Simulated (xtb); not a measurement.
## Run report: TaSF₃, geometry relaxation (part 1 of 2)

- system: TaSF₃
- method: GFN-FF, ALPB solvent octanol (xtb 6.7.1)

The geometry comes from this level: GFN2-xTB.

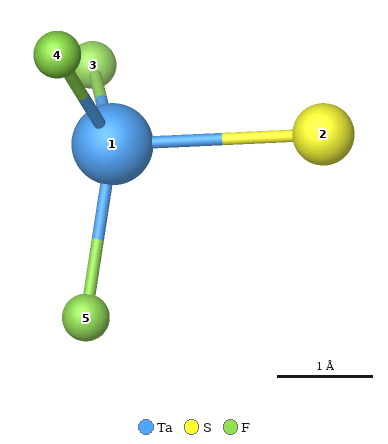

Fig. 1: The input geometry (ball-and-stick view, seen at a tilt; atoms are numbered from 1 in the order of the input). Sticks mark near contacts.

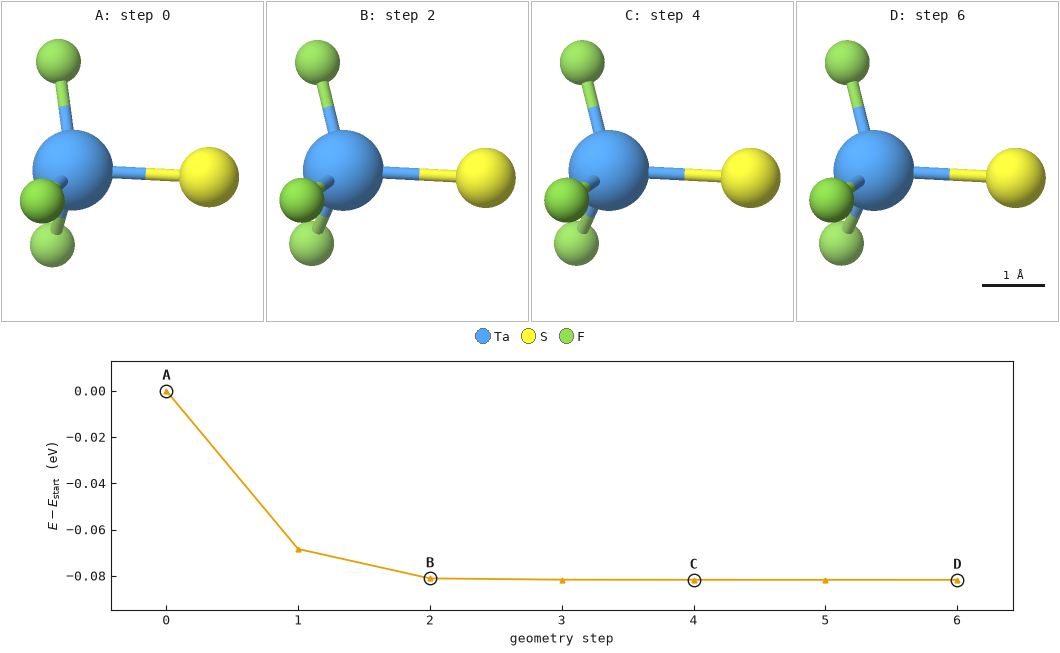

Fig. 2: Frames of the relaxation (ball-and-stick view, seen on its broad side) above the curves, on which the letters mark them (steps are counted from 0).

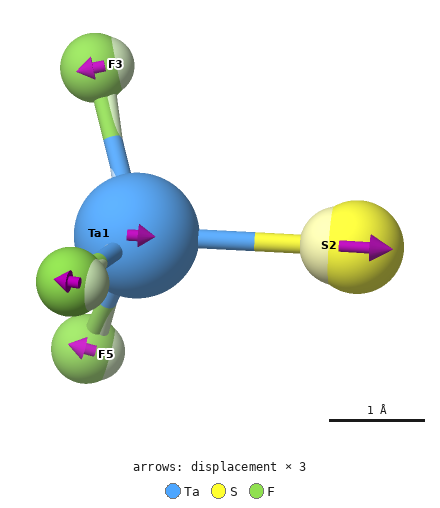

Fig. 3: Start (faint) and end (solid) with the displacements as pink arrows, magnified 3 times (ball-and-stick view, seen on its broad side). The two geometries are laid on each other by the best rigid fit. The atom that moves furthest after the best rigid fit is S2 (0.19 Å). By element the largest moves are S 0.19 Å, F 0.10 Å, Ta 0.10 Å. Distances before and after: Ta1–S2 2.238 → 2.329 Å, Ta1–F3 1.846 → 1.871 Å. Among the angles that change: S2–Ta1–F3 101.1° → 107.3°, F3–Ta1–F5 116.6° → 111.5°, F3–Ta1–F4 116.3° → 111.5°. The energy falls by 0.082 eV in 6 geometry steps. (Atoms are counted from 1 in the order of the input.)

The input that produced these results follows, with the program's output.

**The input (mol.coord)**
```
$coord
      0.000359047964      0.001738548035     -0.438945584228  ta
      0.022109795658     -0.035489056620      3.789751256631  s
      3.419950751303      0.022638918973     -1.127769653915  f
     -1.725130979171      2.966473173176     -1.091600295890  f
     -1.717269718492     -2.955342686302     -1.131454619858  f
$end
```

Launched with:
```bash
xtb mol.coord --opt vtight --gfnff --alpb octanol --dipole --chrg 0 -u 0 > mol.out 2> xtb.err
```

**Output**
```
* xtb version 6.7.1
   ID    Z sym.   atoms
    1   73 ta     1
    2   16 s      2
    3    9 f      3-5

           -------------------------------------------------
          |                Calculation Setup                |
           -------------------------------------------------

          program call               : xtb mol.coord --opt vtight --gfnff --alpb octanol --dipole --chrg 0 -u 0
          coordinate file            : mol.coord
          omp threads                :                     1

          ==================== Thresholds ====================
          CN  :   150.00000
          rep :   500.00000
          disp:  2500.00000
          HB1 :   250.00000
          HB2 :   450.00000

          Pauling EN used:
          Z : 9  EN :  3.98
          Z :16  EN :  2.58
          Z :73  EN :  1.50
          electric field strengths (au): 0.000

           -------------------------------------------------
          |           Force Field Initialization            |
           -------------------------------------------------

          distances ...
          ----------------------------------------
          generating topology and atomic info file ...
          pair mat ...
          computing topology distances matrix with Floyd-Warshall algo ...
          making topology EEQ charges ...
          #fragments for EEQ constrain: 1
          ----------------------------------------
          generating topology and atomic info file ...
          pair mat ...
          computing topology distances matrix with Floyd-Warshall algo ...
          making topology EEQ charges ...
          #fragments for EEQ constrain: 1
          rings ...
          # BATM   0
          # H in HB   0

  atom   neighbors  erfCN metchar sp-hybrid imet pi  qest     coordinates
    1  ta      4    3.50   0.00         3    2    0   0.486    0.000359    0.001739   -0.438946
    2  s       1    0.98   0.00         2    0    0   0.082    0.022110   -0.035489    3.789751
    3  f       1    0.98   0.00         0    0    0  -0.189    3.419951    0.022639   -1.127770
    4  f       1    0.98   0.00         0    0    0  -0.189   -1.725131    2.966473   -1.091600
    5  f       1    0.98   0.00         0    0    0  -0.189   -1.717270   -2.955343   -1.131455

          #atoms :   5
          #bonds :   4
          #angl  :   6
          #tors  :   0
          #nmol  :   1
          #optfrag :   1
           -------------------------------------------------
          |                   G F N - F F                   |
          |          A general generic force-field          |
          |                  Version 1.0.3                  |
           -------------------------------------------------
      * Solvation model:               ALPB
        Solvent                        octanol
        Parameter file                 internal GFN-FF/ALPB
        Dielectric constant                9.8629E+00
        Reference state                gsolv [1 M gas/solution]
        Free energy shift                  2.3397E-03 Eh       1.4682E+00 kcal/mol
        Temperature                        2.9815E+02 K
        Density                            8.3000E-01 kg/L
        Solvent mass                       1.3023E+02 g/mol
        Interaction kernel             P16
        Born radius scaling (c1)           1.5898E+00
        Born radii integrator          GBOBC
        Born offset                        0.0000E+00 a0       0.0000E+00 AA
        H-bond correction              true
        Ion screening                  false
        Surface tension                    1.0000E-05 Eh       1.5569E+01 dyn/cm
        Grid points                               230 per atom
          Number of HB bonds (bound hydrogen)     0
          Number of HB bonds (unbound hydrogen)   0
          Number of XB bonds                      0

 E+G (total)                   0 d,  0 h,  0 min,  0.000 sec
 distance/D3 list               ...        0 min,  0.000 sec (  0.750%)
 non bonded repulsion           ...        0 min,  0.000 sec (  6.386%)
 dCN                            ...        0 min,  0.000 sec (  1.574%)
 EEQ energy and q               ...        0 min,  0.000 sec (  6.891%)
 D3                             ...        0 min,  0.000 sec (  7.129%)
 EEQ gradient                   ...        0 min,  0.000 sec ( 16.330%)
 bonds                          ...        0 min,  0.000 sec (  4.601%)
 bend and torsion               ...        0 min,  0.000 sec (  3.524%)
 bonded ATM                     ...        0 min,  0.000 sec (  0.491%)
 HB/XB (incl list setup)        ...        0 min,  0.000 sec (  9.385%)
 GBSA                           ...        0 min,  0.000 sec ( 50.048%)

         :::::::::::::::::::::::::::::::::::::::::::::::::::::
         ::                     SUMMARY                     ::
         :::::::::::::::::::::::::::::::::::::::::::::::::::::
         :: total energy              -0.616929017497 Eh    ::
         :: total w/o Gsolv           -0.613433154171 Eh    ::
         :: total w/o Gsasa/hb        -0.615492248069 Eh    ::
         :: gradient norm              0.018060602540 Eh/a0 ::
         ::.................................................::
         :: bond energy               -0.483656370147 Eh    ::
         :: angle energy               0.002508950314 Eh    ::
         :: torsion energy             0.000000000000 Eh    ::
         :: repulsion energy           0.012494545543 Eh    ::
         :: electrostat energy        -0.142863392106 Eh    ::
         :: dispersion energy         -0.001916887776 Eh    ::
         :: HB energy                  0.000000000000 Eh    ::
         :: XB energy                  0.000000000000 Eh    ::
         :: bonded atm energy          0.000000000000 Eh    ::
         :: external energy            0.000000000000 Eh    ::
         :: -> Gsolv                  -0.003495863326 Eh    ::
         ::    -> Gborn               -0.002059093897 Eh    ::
         ::    -> Gsasa               -0.003409836774 Eh    ::
         ::    -> Ghb                 -0.000366602030 Eh    ::
         ::    -> Gshift               0.002339669376 Eh    ::
         :: add. restraining           0.000000000000 Eh    ::
         :: total charge              -0.000000000000 e     ::
         :::::::::::::::::::::::::::::::::::::::::::::::::::::

      -----------------------------------------------------------
     |                   =====================                   |
     |                        A N C O P T                        |
     |                   =====================                   |
     |               Approximate Normal Coordinate               |
     |                Rational Function Optimizer                |
      -----------------------------------------------------------
      -----------------------------------------------------------
     |                   =====================                   |
     |                        A N C O P T                        |
     |                   =====================                   |
     |               Approximate Normal Coordinate               |
     |                Rational Function Optimizer                |
      -----------------------------------------------------------

          ...................................................
          :                      SETUP                      :
          :.................................................:
          :   optimization level         verytight          :
          :   max. optcycles                   200          :
          :   ANC micro-cycles                  20          :
          :   degrees of freedom                 9          :
          :.................................................:
          :   RF solver                   davidson          :
          :   write xtbopt.log                true          :
          :   linear?                        false          :
          :   energy convergence         0.1000000E-06 Eh   :
          :   grad. convergence          0.2000000E-03 Eh/α :
          :   maxmium RF displ.          1.0000000          :
          :   Hlow (freq-cutoff)         0.1000000E-01      :
          :   Hmax (freq-cutoff)         5.0000000          :
          :   S6 in model hess.         20.0000000          :
          ...................................................

generating ANC from exact Hessian ...
Using GFN-FF Lindh-Hessian
 Shifting diagonal of input Hessian by    1.0584727129826794E-003
 Lowest  eigenvalues of input Hessian
    0.000000    0.000000    0.000000    0.000000    0.000000    0.000000
    0.010000    0.010067    0.024405    0.073702    0.074254    0.156475
    0.439490    0.967007    0.974530
 Highest eigenvalues
    0.073702    0.074254    0.156475    0.439490    0.967007    0.974530
```

Cost: the xtb run behind this (5 atoms in its input) took 0.02 s (wall time) on one thread of AMD EPYC 9R45 (Zen 5). The host was shared, so the time is rough.
